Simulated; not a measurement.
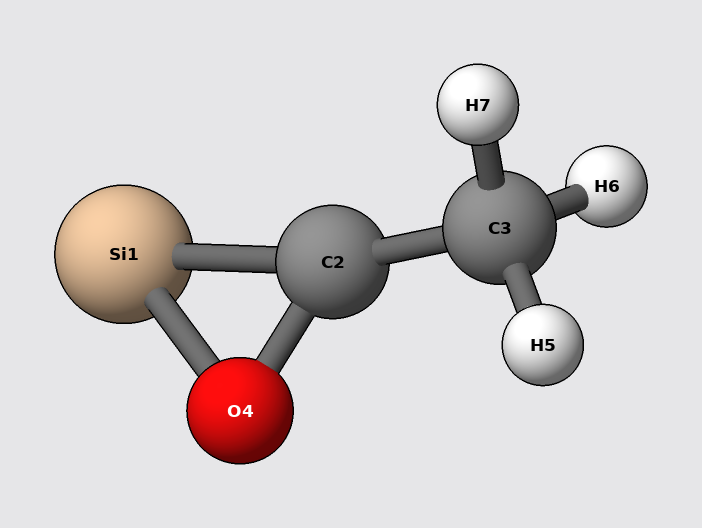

The questions are on Mulliken charges. Charge +1, singlet. Computed geometry: PBE0-D4/def2-TZVP optimisation. No frequency run is at hand to confirm it as a minimum. Method: RKS PBE0-D4/def2-TZVP.

List the Mulliken charges.

```json
{"atom": "Si1", "value (e)": "0.67"}
{"atom": "C2", "value (e)": "0.17"}
{"atom": "C3", "value (e)": "−0.35"}
{"atom": "O4", "value (e)": "−0.11"}
{"atom": "H5", "value (e)": "0.20"}
{"atom": "H6", "value (e)": "0.21"}
{"atom": "H7", "value (e)": "0.21"}
```

Mulliken values depend strongly on the basis set and can even reverse the polarity of a bond.

Run time: the PBE0-D4/def2-TZVP run behind this (7 atoms in its input) took 35 s on 2 threads of Arm Neoverse V1. The host was shared, and the program was a development build.
